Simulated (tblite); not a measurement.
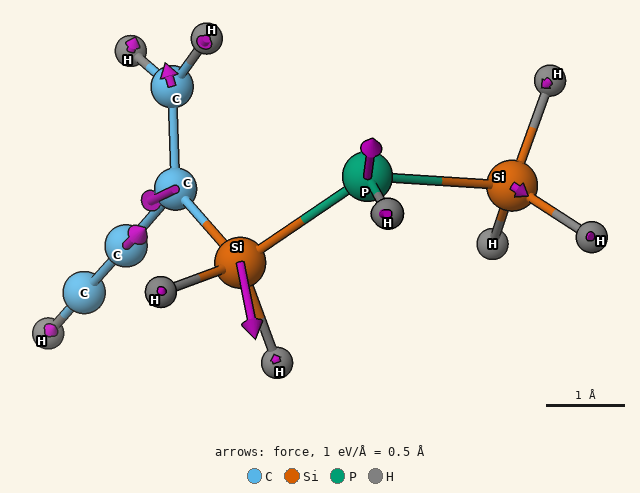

Starting geometry of C4H9PSi2 with the computed forces as purple arrows. A ball-and-stick model, seen at a tilt.

The calculation used GFN2-xTB geometry optimisation, gas phase (tblite 0.8.0). 

What follows when this structure is relaxed?

It isn't relaxed: the largest force vector, on a Si atom, is 2.22 eV/Å. The final displacements have little in common with the starting forces (cosine between the two patterns 0.14). The largest move after the best rigid fit is that of an H atom, 1.28 Å. By element the largest moves are H 1.28 Å, C 0.47 Å, Si 0.31 Å, P 0.29 Å. Some distances before and after: H–P 1.470 → 1.378 Å, C–Si 1.832 → 1.896 Å, C–C 1.459 → 1.410 Å, P–Si 2.196 → 2.235 Å. Among the angles between lasting bonds that change: Si–P–H 111.3° → 94.4°, Si–P–H 109.0° → 95.5°, Si–P–Si 112.1° → 102.7°. Among other motions, groups turn about P–Si by about 60°, C–Si by about 25°. After 165 geometry steps the energy has fallen by 55.6 kJ/mol.

Run time: the GFN2-xTB geometry optimisation behind this (16 atoms in its input) took 1.4 s of wall time on one thread of Arm Neoverse V1, with a peak memory of 0.18 GiB. The host was shared, so the time is rough.
